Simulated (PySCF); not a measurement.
**C2H15N3Si3: density, localisation and related maps**

Input file:

```
{"job": {"kind": "nmr", "xc": "PBE0", "basis": "pcSseg-1"}, "charge": 0, "multiplicity": 1}
C     -2.010081    -1.768023     0.866380
N     -1.733487    -0.426452     0.413941
Si    -0.869635    -0.049182    -1.031137
C      0.833372    -0.893752    -0.901128
Si     1.780260    -0.545907     0.701899
N      3.429579    -0.941996     0.373223
Si    -0.735097     2.231687    -1.189469
N     -0.886510     2.889731     0.400523
H     -1.165531    -2.403645     0.612947
H     -2.908231    -2.192596     0.402795
H     -2.143118    -1.782602     1.950389
H     -2.458026     0.215451     0.697555
H     -1.507018    -0.645815    -2.238438
H      0.719610    -1.970724    -1.027727
H      1.437444    -0.559580    -1.744642
H      1.824234     0.877464     1.058264
H      1.186155    -1.300694     1.820852
H      3.635439    -1.802483    -0.107948
H      4.118051    -0.783443     1.090075
H      0.494749     2.654197    -1.890610
H     -1.821522     2.902392    -1.918469
H     -0.387455     2.433977     1.147845
H     -0.837936     3.888980     0.522960
```

Run with:

```sh
OMP_NUM_THREADS=1 python probes_run.py task.json out
```

Geometry: GFN2-xTB.

Method: PBE0/pcSseg-1, SCF density, gas phase, non-relativistic in PySCF 2.14.0.

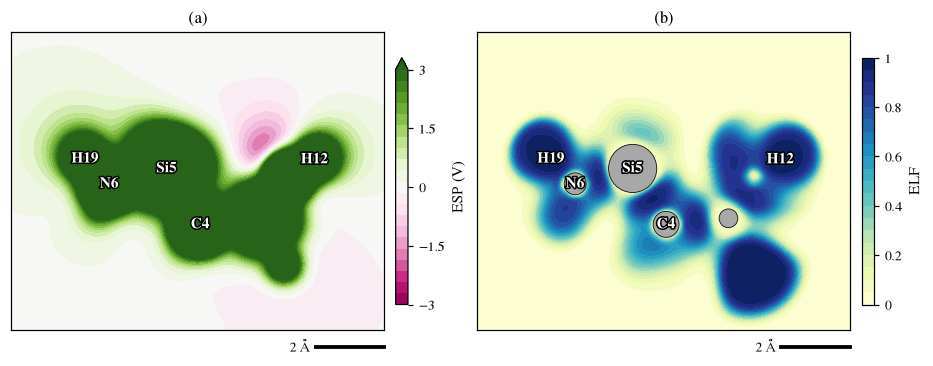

Figure 1. (a) molecular electrostatic potential; (b) ELF on the plane of atoms Si5, N6 and H19. Grey discs cover the atomic cores in the ELF map.

**Interpret the plot.**

The section cuts through C, Si, N and H sites. Si–N (1.73 Å): the ELF peaks at about 0.90 between the atoms: a shared but strongly polarised pair. C–Si (1.89 Å): the ELF peaks at about 0.95 between the atoms; a shared electron pair. N–H (1.01 Å): the ELF climbs to about 1 towards the hydrogen, as it does in any bond to H: a covalent bond by its length. The ELF also peaks beside N2, away from the bonds: lone-pair regions. In this plane, outside the dense part of the molecule, the potential is most negative (−1.8 V) near N2, which lies off the plane.

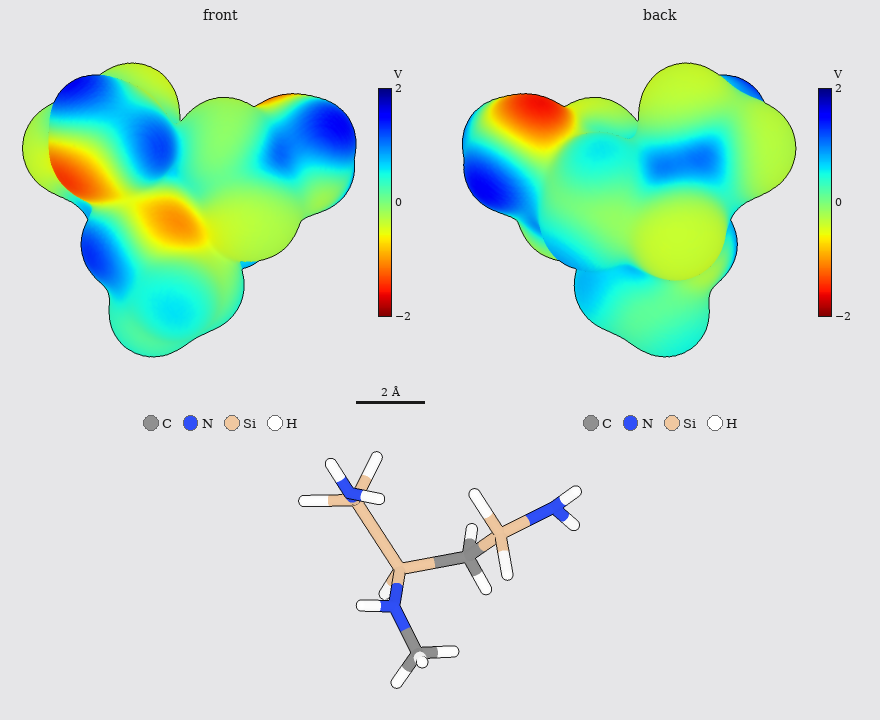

Figure 2. The molecular electrostatic potential painted on the density surface at 0.002 e/bohr³, seen from the front and from behind; red is negative and blue positive. The bare structure is drawn below in the same view.

**Which sites attract a positive test charge, and which a negative one?**

A positive charge is drawn to the negative regions and a negative charge to the positive ones. The most negative region (about −1.5 V) lies over N6, the most positive (about +1.5 V) over H18, H19 and H23. N6 is a likely acceptor of a hydrogen bond.

Run time: the PBE0/pcSseg-1 NMR shielding run behind this (23 atoms in its input) took 94 s (wall time) on one thread of Arm Neoverse V2, with a peak memory of 1.1 GiB. The host was shared with other jobs.
